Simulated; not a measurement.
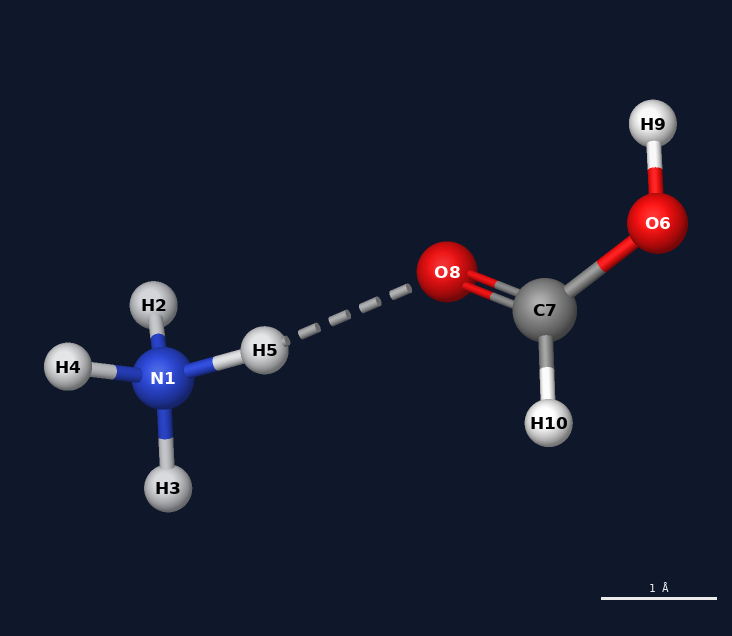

Two molecules or ions; the broken line marks their closest contact (measured against van der Waals radii). Charge +1, singlet. Geometry: a pair of rigid molecules at a changed separation. Program: an electronic-structure code.

> Which two species are they?

NH4 and CH2O2 (`O=CO.[NH4+]`).

> How long is the contact?

H5···O8 is 1.94 Å.

Give the counterpoise-corrected interaction energy (kcal/mol, monomers kept as in the pair) with RHF-CCSD(T) (frozen core)/def2-TZVPPD; B3LYP-D4/def2-TZVPPD.

| level | interaction energy (kcal/mol) |
| --- | --- |
| RHF-CCSD(T) (frozen core)/def2-TZVPPD | −20.6 |
| B3LYP-D4/def2-TZVPPD | −22.0 |

Run times: 6 timed runs behind this (inputs of 5 to 10 atoms) took 1.5 to 99 s of wall time each (median 12 s), on 4 threads of AMD EPYC 7R43. The hosts were shared, and the program was a development build.
